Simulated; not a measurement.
## Electronic structure of CH₃CuO (SMILES C[O][Cu]) in real space

Input file:

```
crystal:
  periodic: [false, false, false]
  atoms:
    - {symbol: C, position_ang: [-0.447329, 1.513005, 1.052147]}
    - {symbol: Cu, position_ang: [1.516098, 2.959824, 2.380866]}
    - {symbol: O, position_ang: [0.271372, 2.702528, 1.119197]}
    - {symbol: H, position_ang: [-1.052941, 1.309550, 1.949366]}
    - {symbol: H, position_ang: [0.179752, 0.625453, 0.872752]}
    - {symbol: H, position_ang: [-1.147867, 1.582087, 0.206156]}
basis:
  gaussian: {orbitals: def2-TZVPD}
hamiltonian: {xc: {name: PBE0}}
output: {forces: true, orbitals: {seedname: orbitals}}
```

Run with:

```sh
dft run input.yaml --threads 2 --pin off --max-ram 4350MiB --events-out events.jsonl --progress --plain --runs-dir runs
```

Geometry: PBE0-D4/def2-TZVP.

Theory: isolated molecule in a Gaussian basis; Kohn-Sham density functional theory, functional PBE0.

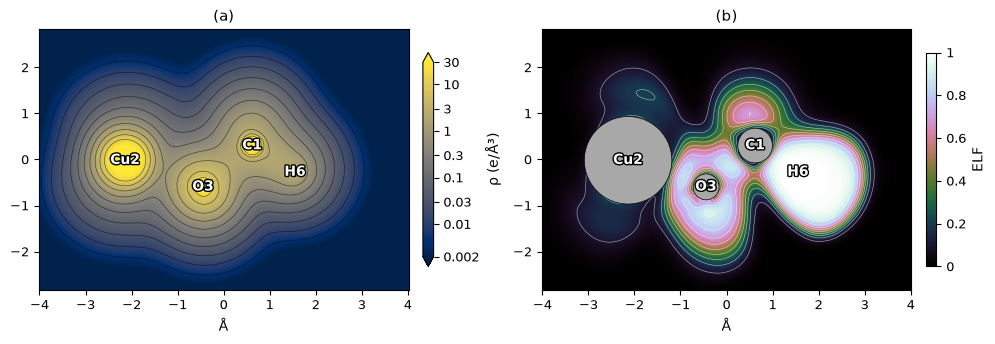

Figure 1. (a) total electron density; (b) ELF on the plane of atoms O3, C1 and H6. Grey discs cover the atomic cores in the ELF map.

Question: Read the bonding off the picture.

Answer: Atoms in the plane: C, Cu, O and H.
C–O (1.39 Å): the density is about 2.1 e/Å³ at the midpoint, with its minimum of 1.9 e/Å³ about 0.5 Å from C; the ELF peaks at about 0.90 between the atoms (a polar covalent bond).
Cu–O (1.79 Å): the density is about 0.88 e/Å³ at the midpoint; the ELF peaks at about 0.85 in the valence shell of O, 0.5 Å from its nucleus, and is about 0.20 at the midpoint.
C–H (1.10 Å): the density is about 2 e/Å³ at the midpoint; the ELF climbs to about 1 towards the hydrogen, as it does in any bond to H; a covalent bond by its length.

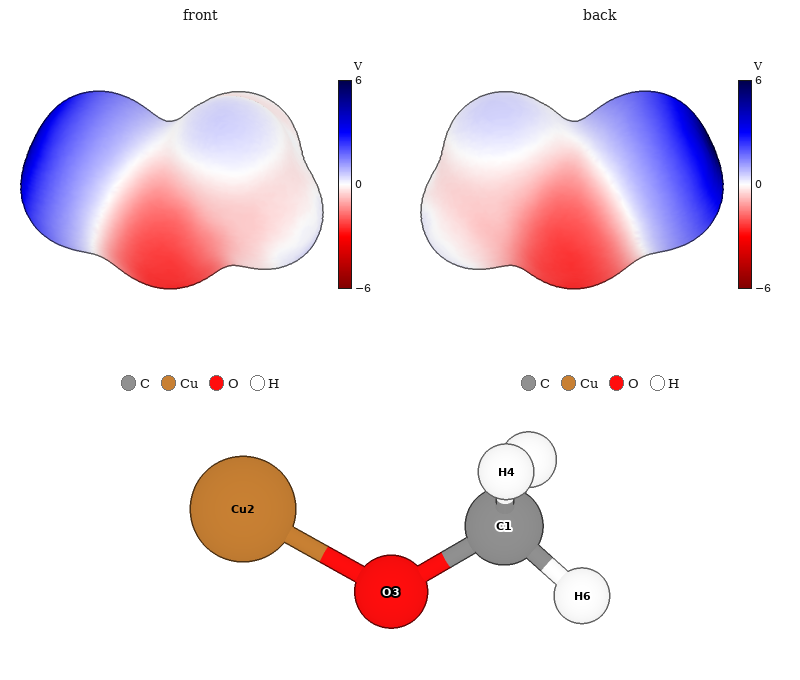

Figure 2. The electrostatic potential painted on the density surface at 0.004 e/bohr³, seen from the front and from behind; the colour scale runs from red (negative) to blue (positive). The bare structure is drawn below in the same view.

Question: Where is the surface potential most negative and most positive?

Answer: The most negative region (about −2.4 V, or −55 kcal/mol for a unit charge) lies over O3, the most positive (about +5.7 V, or +131 kcal/mol for a unit charge) over Cu2. O3 is a likely acceptor of a hydrogen bond.

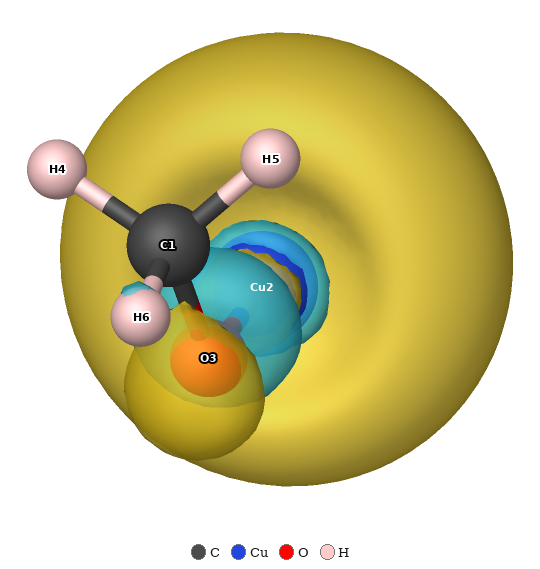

Figure 3. The LUMO at ±0.1 Å⁻³ᐟ² (yellow and cyan are the two phases), seen at an oblique angle.

Question: What is the character of this orbital?

Answer: By Hirshfeld shares it lies mainly on Cu2 (about 90 %) and O3 (about 10 %). Its energy is −2.65 eV.

Run time: the run behind this (6 atoms in its input) needed 3.6 s of wall time on 2 threads of Arm Neoverse V1. The host was shared, so the time is rough. The program was a development build.
